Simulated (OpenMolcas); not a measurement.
Multiconfigurational calculation, with input and output: Pr⁴⁺ complex

System: Pr⁴⁺ with 8 ligands (F; cube, 2.27 Å), neutralised by 8 outer point charges of +0.5 e, whose field is part of the energies.
Method: state-averaged SS-CASPT2, IPEA shift 0.25, imaginary shift 0.1 hartree, closed shells 5s 5p of the metal and the valence shells of the ligands correlated, active space 1 electron in the shell 4f, basis ANO-RCC-VDZP on the metal and ANO-RCC-VDZP on the ligands, DKH2 scalar Hamiltonian, spin-orbit coupling by RASSI with atomic mean-field integrals (OpenMolcas).

## Input
```
&GATEWAY
Coord
9

Pr 0.0 0.0 0.0
F 1.310585 1.310585 1.310585
F 1.310585 1.310585 -1.310585
F 1.310585 -1.310585 1.310585
F 1.310585 -1.310585 -1.310585
F -1.310585 1.310585 1.310585
F -1.310585 1.310585 -1.310585
F -1.310585 -1.310585 1.310585
F -1.310585 -1.310585 -1.310585
Basis=Pr.ANO-RCC-VDZP,F.ANO-RCC-VDZP
Group=XYZ
NoMove
AngMom=0.0 0.0 0.0
AMFI
RICD
XField
4 Angstrom 0
2.811696 2.811696 2.811696 0.500000
2.811696 2.811696 -2.811696 0.500000
2.811696 -2.811696 2.811696 0.500000
2.811696 -2.811696 -2.811696 0.500000
&SEWARD
&RASSCF
FileOrb=start.orb
Symmetry=2
Spin=2
nActEl=1 0 0
Inactive=35 32
Ras2=0 7
CIRoot=7 7 1
SDav=7
CIMx=300
Iter=150 100
PrWF=0.3
OrbListing=Nothing
MaxOrb=0
LevShft=1.0
>>> COPY $Project.JobIph JOB001
&RASSI
NrOfJobIphs=1 7
1 2 3 4 5 6 7
IphNames
JOB001
EJob
SpinOrbit
DIPRint=1.0
SOCoupling=1000.0
Subsets=2
Property=9
'ANGMOM' 1 'ANGMOM' 2 'ANGMOM' 3 'MLTPL  1' 1 'MLTPL  1' 2 'MLTPL  1' 3
'AMFI' 1 'AMFI' 2 'AMFI' 3
SOProperty=3
'ANGMOM' 1 'ANGMOM' 2 'ANGMOM' 3
>>> COPY JOB001 $Project.JobIph
&CASPT2
Multistate=7 1 2 3 4 5 6 7
NoMult
Frozen=18 13
IPEA=0.25
Imaginary=0.1
MaxIter=60
WThr=0.0 0.3 0.05
PrWF=0.5
NoMix
```

The file start.orb holds starting orbitals from an earlier step. A driver script formed the levels outside the program, from RASSI's spin-orbit matrix and the CASPT2 energies (for multi-state variants, the effective Hamiltonian), averaged over the components of each term or state. The log and the time are those of the CASPT2 step.

Hardware: 1 thread of Arm Neoverse V1, 24 GiB of memory available, shared host.

Launched with:
```bash
OMP_NUM_THREADS=1 MOLCAS_MEM=2457 MOLCAS_PROJECT=a pymolcas a.inp > a.log  # once for each step of the input, in one work folder
```

## Output (extracts)
```
--- CASPT2 ---
Orbital specifications:
      -----------------------

      Symmetry species                           1   2
                                                ag  au
      Frozen orbitals                           18  13
      Inactive orbitals                         17  19
      Active orbitals                            0   7
      Secondary orbitals                        57  49
      Deleted orbitals                           0   0
      Number of basis functions                 92  88
Type of calculation                        SS-CASPT2
      Fock operator                              state-specific
      IPEA shift                                 0.25
      Real shift                                 0.00
      Imaginary shift                            0.10
      The input orbitals will be transformed to quasi-canonical
Reference energy:      -10027.7731636626
      E2 (Non-variational):      -1.9989444672
      Shift correction:          -0.0016282057
      E2 (Variational):          -2.0005726730
      Total energy:          -10029.7737363356
      Residual norm:              0.0000003038
      Reference weight:           0.65748
      Contributions to the CASPT2 correlation energy
      Active & Virtual Only:         -0.0000000000
      One Inactive Excited:          -0.0283694060
      Two Inactive Excited:          -1.9705750612
Reference energy:      -10027.7731636626
      E2 (Non-variational):      -1.9989347893
      Shift correction:          -0.0016277350
      E2 (Variational):          -2.0005625244
      Total energy:          -10029.7737261870
      Residual norm:              0.0000003004
      Reference weight:           0.65749
      Contributions to the CASPT2 correlation energy
      Active & Virtual Only:         -0.0000000000
      One Inactive Excited:          -0.0283574158
      Two Inactive Excited:          -1.9705773735
::    CASPT2 Root  1     Total energy: -10029.77373634
::    CASPT2 Root  2     Total energy: -10029.77372619
::    CASPT2 Root  3     Total energy: -10029.77374749
::    CASPT2 Root  4     Total energy: -10029.77236300
::    CASPT2 Root  5     Total energy: -10029.77253166
::    CASPT2 Root  6     Total energy: -10029.77249994
::    CASPT2 Root  7     Total energy: -10029.76099000
```

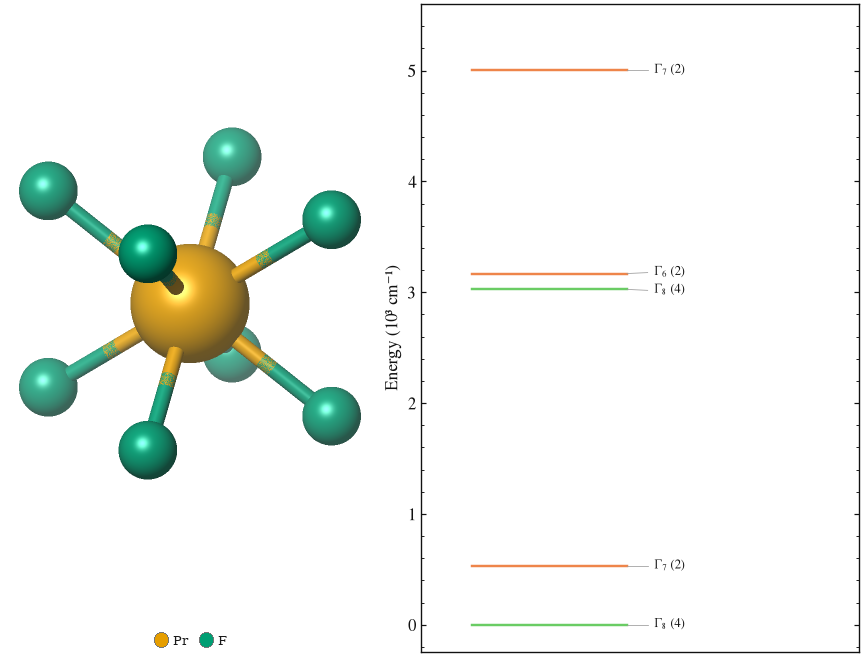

Pr⁴⁺ (4f) with 8 ligands, F⁻, at 2.27 Å (arrangement: cube, Oh), neutralised by outer point charges of +0.5 e, and its levels. Labels give the representation in O, Td, D4 or D3 as the site allows (double group for half-integer spin) where it could be assigned and, in brackets, the degeneracy; spin-free states, where drawn, share the zero of the spin-orbit levels. The ground level is Γ₈, 4-fold degenerate, 100 % from states of spin multiplicity 2, effective J = 2.51, with |mJ| = 1/2 the largest share (50 %). The next level lies at 529 cm⁻¹ (Γ₇). The lowest J multiplet spreads over 529 cm⁻¹.

## Key numbers

| quantity | value |
| --- | --- |
| outcome | converged |
| energy of the lowest spin-free term | −10029.77374 hartree |
| energy of the lowest spin-orbit level | −10029.78097 hartree |
| CASPT2 correlation energy | −2.0006 hartree |
| largest spread among components of a term | 37.0 cm⁻¹ |
| lowest reference weight | 0.657 |
| wall time | 61 s |
| peak memory | 0.6 GiB |

## Remarks

Limits: covalent bonds, ligand orbitals missing from the active space; distances are set from ionic radii, not optimised.
